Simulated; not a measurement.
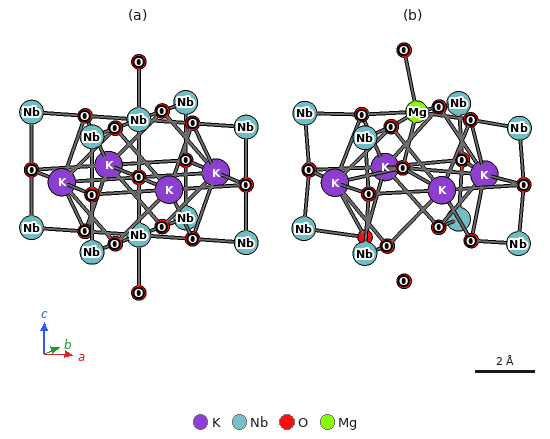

Left: perfect KNbO3. Right: the same region with a pair of point defects, after relaxing the atoms in a supercell of 40 sites. Style: ball-and-stick. Shown: the atoms within 4.8 Å of one point, slightly off an axis.

The calculation used DFT, PBEsol, PAW, plane waves. (plane-wave cutoff 420 eV; k-point mesh 1 × 1 × 1; mesh shifted by (0.25, 0.25, 0.25); collinear spin) Fermi-Dirac smearing of 0.01 eV. The axes drawn are those of the host's conventional cell.

Q: Which defect is it?

A: A niobium atom is replaced by magnesium and a niobium atom is taken out (a vacancy), the two sites 4.0 Å apart.

The charge state of the cell is 0.

Q: What does the relaxation do around it?

A: In the host the Nb atom has 6 O at 1.99 Å; the Mg atom ends with 6 O at 1.97 to 2.20 Å. Around the empty Nb site the host had 6 O at 1.99 Å; after relaxation the nearest atoms are 3 O at 1.61 to 1.73 Å. Of the host's atoms, an oxygen atom moves furthest from its site, by 0.55 Å. The Mg atom itself moves 0.27 Å from where it was put. The cell's net moment is 8.00 μB.

Limits of the set-up: the periodic images lie only 8.0 Å apart, so the values are limited by the cell's size.

Time and hardware: the PBEsol relaxation behind this (39 atoms in its input) took 2.8 min on 7 threads of Arm Neoverse V2. The command was `dft run in.yaml --threads 7 --pin off --max-ram 13300MiB --runs-dir r --events-out ev --progress --plain`. The machine was shared with other jobs. The program was a development build.
